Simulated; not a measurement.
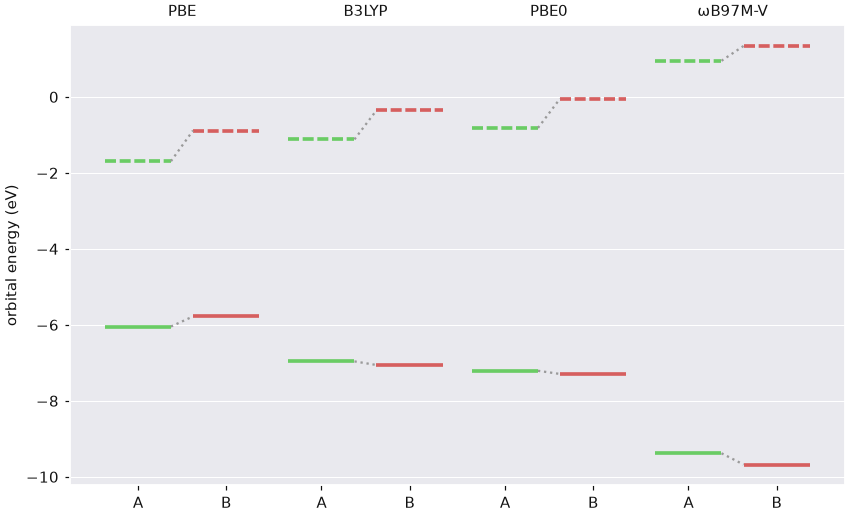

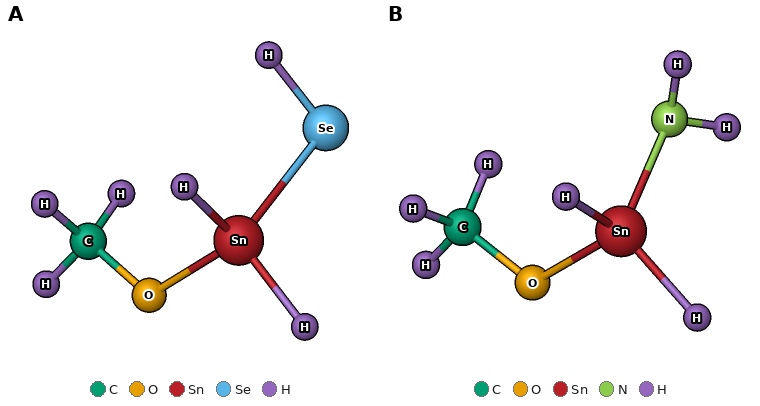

One change: A, CH₆OSeSn (SMILES C[O][SnH2][SeH]), becomes B, CH₇NOSn (SMILES C[O][SnH2][NH2]). SeH on Sn is replaced by NH₂. HOMO (solid) and LUMO (dashed) computed in def2-TZVPP at PBE0-D4/def2-TZVP geometries, both minima by their frequencies, gas phase. Empty levels above zero depend strongly on the basis.

**What does the change do to HOMO and LUMO?**

PBE: the HOMO rises by 0.27 eV, the LUMO rises by 0.81 eV, and the separation goes from 4.35 to 4.89 eV. B3LYP: the HOMO falls by 0.09 eV, the LUMO rises by 0.77 eV, and the separation goes from 5.84 to 6.70 eV. PBE0: the HOMO falls by 0.08 eV, the LUMO rises by 0.77 eV, and the separation goes from 6.39 to 7.25 eV. ωB97M-V: the HOMO falls by 0.30 eV, the LUMO rises by 0.39 eV, and the separation goes from 10.33 to 11.02 eV.

**Do the functionals agree on the effect?**

Not on every direction; the HOMO shift lies between −0.30 and 0.27 eV and the LUMO shift between 0.39 and 0.81 eV, while the separations themselves differ by up to 6.1 eV between functionals.

Caveats: core potentials past krypton; spin-orbit coupling is left out, and with Sn it can shift these values; one conformer of each flexible molecule.
